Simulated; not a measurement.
Below: the intrinsic-atomic-orbital charge (valence less population) of liquid aqueous KCl at 298 K.

Level of theory: Kohn-Sham DFT, PBE, PAW (set soft_2), plane waves. Settings: cutoff 420 eV, 1×1×1 k-mesh, fixed occupations, threads 8, repeats 1×1×1. One k-point samples the zone, so gaps and level spacings can miss the band edges. The program's warnings: xc potential rough in thin density. The pressure of a single frame lacks the kinetic term. Only the Γ point is sampled in the main run, in a cell whose shortest periodic width is 13 Å.

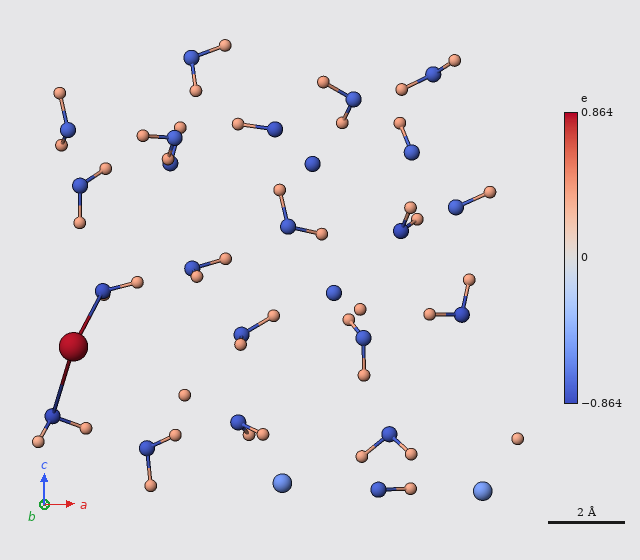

Atoms coloured by intrinsic-atomic-orbital charge (valence less population). Drawn is a slice 4 Å thick, seen along the normal of the ac plane. Bonds to atoms that aren't drawn are left out.

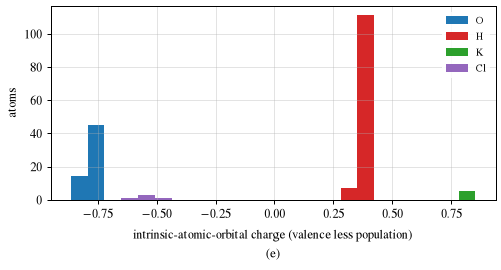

Intrinsic-atomic-orbital charge (valence less population) as a stacked histogram.

Question: What does this show?

Of the intrinsic-atomic-orbital charge (valence less population) by atom, the largest in size is -0.864 e, on O166; means by element: O -0.774, H 0.375, K 0.840, Cl -0.548. Electrons move towards the most electronegative element, O, which turns negative.

Intrinsic-atomic-orbital charge (valence less population) by element, in e:

| element | atoms | mean | spread (r.m.s.) | least | largest |
| --- | --- | --- | --- | --- | --- |
| O | 59 | -0.774 | 0.030 | -0.864 | -0.726 |
| H | 118 | 0.375 | 0.014 | 0.336 | 0.398 |
| K | 5 | 0.840 | 0.007 | 0.835 | 0.853 |
| Cl | 5 | -0.548 | 0.049 | -0.628 | -0.488 |

The atoms farthest from the mean of their element:

| atom | x, y, z (Å) | intrinsic-atomic-orbital charge (valence less population) (e) |
| --- | --- | --- |
| O166 | 1.47, 10.79, 12.46 | -0.864 |
| Cl185 | 1.41, 2.19, 6.26 | -0.628 |
| O61 | 0.33, 7.25, 2.41 | -0.849 |
| Cl184 | 5.59, 1.94, 12.08 | -0.488 |
| O19 | 1.29, 2.15, 9.30 | -0.832 |
| O112 | 9.44, 5.79, 7.39 | -0.829 |
| O169 | 11.11, 6.65, 5.09 | -0.823 |
| O124 | 11.03, 7.80, 7.83 | -0.726 |

Measured cost of this study's runs, whether or not they are used above (SCF and DOS, K5H118Cl5O59, 187 atoms), all on 8 threads of Intel Xeon Platinum 8259CL at 2.50GHz (Skylake/Cascade Lake), shared host:

| level | k-mesh | cutoff | runs | wall time |
| --- | --- | --- | --- | --- |
| PBE | 1×1×1 | 420 eV | 2 | 21 to 49 s each |
| PBE+D4 | 1×1×1 | 420 eV | 1 | 22 s |
| PBE | 1×1×1 | 930 eV | 1 | 61 s |
| PBE, medium-accuracy support functions | 1×1×1 | 464 eV | 1 | 1.9 min |
| r2SCAN | 1×1×1 | 500 eV | 1 | 40 s |
| HSE06 | 1×1×1 | 420 eV | 1 | 3.8 min |
| PBE | 2×2×2 | 420 eV | 1 | 2.4 min |

[Hosts, paths, dates, database ids (printed as entryN), source tags and the programs' standing remarks are cut or masked in the printed files.]
